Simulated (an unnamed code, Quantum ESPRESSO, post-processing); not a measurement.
# honeycomb CdO, layer by layer, part 8 of 8

Wanted: polarisability and band edges of honeycomb CdO, layer by layer.

Quantum ESPRESSO 7.5; plane-wave DFT, PBE, GBRV ultrasoft pseudopotentials; geometry by the unnamed code with PAW datasets.

So far. Step 14 (Band structure, 2 layers: no field): Along this path the valence top lies at Γ and the conduction bottom at Γ. Step 20 (Electrostatic potential, 3 layers): The slope in the vacuum is 0.100 eV/Å for an applied 0.10 V/Å, as it should be.

## Step 21: Band structure, 3 layers: no field (continued)

Band numbers count within the set of bands kept for display. The electronic bands at the labelled points (eV, zero at the highest filled level of the SCF mesh; v1 is the highest filled band, c1 the lowest empty one):

```
point     v4     v3     v2     v1    c1    c2    c3    c4
    Γ  -0.16  -0.16   0.00   0.00  0.41  1.75  3.49  4.59
    M  -1.36  -1.19  -0.69  -0.39  4.60  4.74  5.31  6.03
    K  -2.06  -1.03  -0.76  -0.19  5.56  5.61  6.45  6.64
    Γ  -0.16  -0.16   0.00   0.00  0.41  1.75  3.49  4.59
```

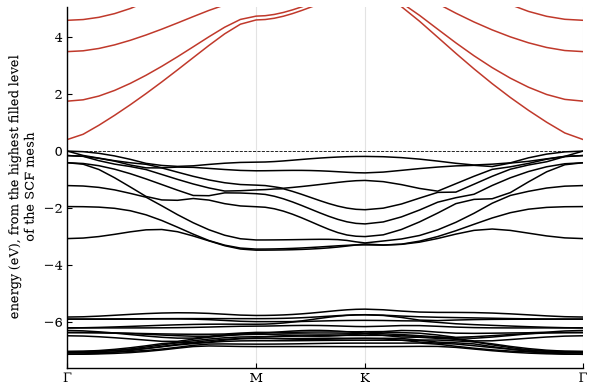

Electronic bands along the path; lines of filled and empty bands in two colours.

Along this path the valence top lies at Γ and the conduction bottom at Γ.

## Step 22: Polarisability from the dipole between 0 and 0.1 V/A, 3 layers

Numbers from this step:

```
polarisability a cell      : 6.374 Å³
sheet polarisability 4πα/A : 6.503 Å
```

Table of change of the potential energy, second field less first by z:

```
z (Å)  change of the potential energy, second field less first (eV)
    0                                                        -0.426
    1                                                        -0.754
    2                                                        -0.654
    3                                                        -0.554
    4                                                        -0.454
    5                                                        -0.354
    6                                                        -0.254
    7                                                        -0.157
    8                                                       -0.0739
    9                                                       -0.0409
   10                                                       -0.0312
   11                                                      -0.00902
   12                                                       0.00207
   13                                                        0.0185
   14                                                        0.0351
   15                                                        0.0477
   16                                                         0.105
   17                                                         0.197
   18                                                         0.296
   19                                                         0.396
   20                                                         0.496
   21                                                         0.596
   22                                                         0.696
   23                                                         0.600
```

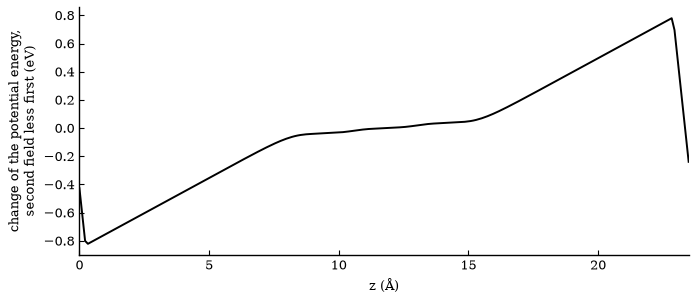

Change of the potential energy, second field less first against z.

## Step 23: The series side by side

All levels:

```
   level  sheet polarisability (Å)  gap without a field (eV)  vacuum over the valence top of the mesh (eV)
 1 layer                     2.386                    0.7748                                         5.017
2 layers                     4.416                    0.5416                                         5.128
3 layers                     6.503                    0.4083                                         5.172
```

## Step 24: Worked from the printed numbers

From 2 to 3 layers, over the growth of the distance between the outermost mean planes: (6.503 − 4.416) Å / 2.445 Å = 0.854 = 1 − 1/ε, so ε = 6.8.

## Step 25: What came out

```json
{
 "4πα/A of 1 layer": "2.39 Å",
 "gap along the path, 1 layer": "0.77 eV",
 "Kohn-Sham ionisation potential, 1 layer": "5.02 eV",
 "4πα/A of 2 layers": "4.42 Å",
 "gap along the path, 2 layers": "0.54 eV",
 "Kohn-Sham ionisation potential, 2 layers": "5.13 eV",
 "4πα/A of 3 layers": "6.50 Å",
 "gap along the path, 3 layers": "0.41 eV",
 "Kohn-Sham ionisation potential, 3 layers": "5.17 eV"
}
```

The sheet polarisability 4πα/A grows as 2.39, 4.42 and 6.50 Å for 1, 2 and 3 layers (PBE, GBRV ultrasoft). The last layer adds 2.44 Å between the outermost mean planes and 2.09 Å of 4πα/A; 1 − 1/ε = 0.854 gives ε = 6.8 along the normal; with the gap closing from layer to layer this is no constant of the bulk. The gap runs 0.77, 0.54 and 0.41 eV, falling with each layer as bands that reach between the layers split. The single layer was relaxed under plain PBE (a = 3.666 Å), the stacks with a dispersion correction (a = 3.737 Å for two layers), so the first step mixes stacking with a strain of +1.9 %. The nearest atoms of neighbouring layers lie 2.46 Å apart, a bond length: this stack is bonded, not held by dispersion alone. With 1 − 1/ε so near one, ε is touchy: 0.1 Å more spacing would give ε = 5.6. One stacking was chosen. The ions are clamped in the field. Semilocal gaps are too small and shrink less with thickness than quasiparticle gaps, which also feel the screening by neighbours. Spin-orbit coupling is left out; depending on the atoms that carry the levels of interest, it can split and shift them by tens to hundreds of meV.

[Logs are printed without paths, hosts, clocks, repeated set-up lines and the standing remarks that a program may print on its own settings, such as how far it seeks lower states.]

[Hosts, paths, dates, database ids (printed as entryN), source tags and the programs' standing remarks are cut or masked in the printed files.]

[Maps of the electrostatic potential energy from the unnamed code leave out the sawtooth potential of an applied field or a dipole correction, so their vacuum need not be flat; planar profiles and work functions include it.]
